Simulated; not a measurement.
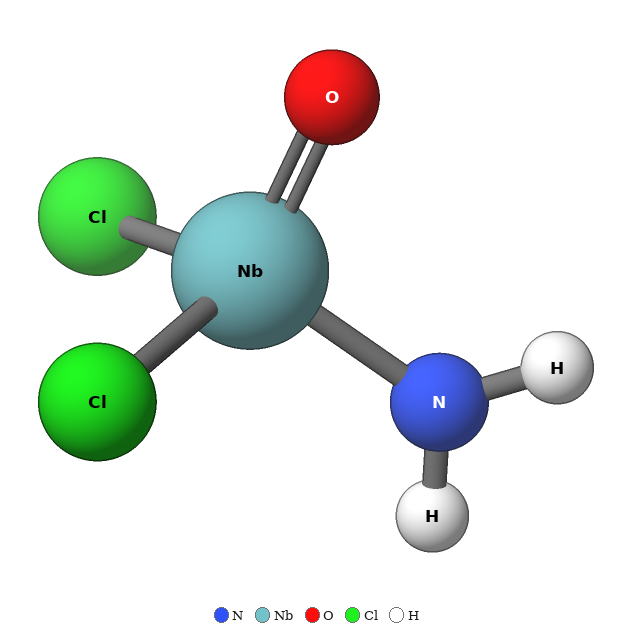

Starting geometry of the run.

The calculation was set up as follows.

```yaml
crystal:
  periodic: [false, false, false]
  atoms:
    - {symbol: N, position_ang: [-0.622384, 0.486755, 0.922381]}
    - {symbol: Nb, position_ang: [0.432704, -0.340496, -0.479058]}
    - {symbol: O, position_ang: [1.598223, -1.212538, 0.361756]}
    - {symbol: Cl, position_ang: [-0.888288, -1.749799, -1.729967]}
    - {symbol: Cl, position_ang: [1.416965, 1.280239, -1.783029]}
    - {symbol: H, position_ang: [-1.417281, 1.088528, 0.749154]}
    - {symbol: H, position_ang: [-0.458541, 0.379411, 1.913064]}
basis:
  gaussian: {orbitals: def2-SVP}
hamiltonian: {xc: {name: BLYP}}
md: {timestep: 0.5 fs, n_steps: 20, ensemble: nve, temperature: 500, initial_velocities: maxwell_boltzmann, seed: 313}
```

It was started with:

```sh
dft run in.yaml --threads 4 --pin off --events-out ev --progress --plain --max-ram 10444MiB
```

Output (its end):

```
mean field -30160.04305201 eV, -1108.3611389500 hartree, gradient 1.6e-5 eV, S^2 0.000000; 1 other end points of the search recorded, 0 dependent functions left out
the calculation of the forces begins
reference -30160.04346501 eV, -1108.3611541273 hartree; 32, 32 occupied and 73, 73 virtual orbitals, 1098 factors
md step    20: t =    10.00 fs  T =   404.7 K  F+E_penalty+E_count = -30160.04305201 eV  E_kin = 0.261542 eV  conserved = -30159.78151016 eV  (34 SCF iters)
Total energy: -30160.04346501 eV, -1108.3611541273 hartree
Atom 0 at    -0.652571     0.375493     0.951005 Å, force    -0.504171     0.727267    -0.824430 eV/Å
Atom 1 at     0.434448    -0.317273    -0.468621 Å, force     0.643265    -1.296882    -0.391278 eV/Å
Atom 2 at     1.624052    -1.216204     0.379826 Å, force     0.088914    -0.056528    -0.037241 eV/Å
Atom 3 at    -0.905856    -1.749703    -1.740327 Å, force    -0.069621    -0.070005    -0.087871 eV/Å
Atom 4 at     1.432871     1.265207    -1.816306 Å, force     0.213923     0.540926    -0.278158 eV/Å
Atom 5 at    -1.337911     1.051132     0.608349 Å, force    -0.524974     0.296502     0.006906 eV/Å
Atom 6 at    -0.630709     0.405888     1.942009 Å, force     0.152663    -0.141280     1.612072 eV/Å
Dipole moment:    -0.493675     0.489897     0.408043 e Å
```

Self-consistency was reached.

Time and hardware: the run behind this (7 atoms in its input) took 17 s of wall time on 4 threads of Intel Xeon Platinum 8581C. The host was shared, so the time is rough. The program was a development build.
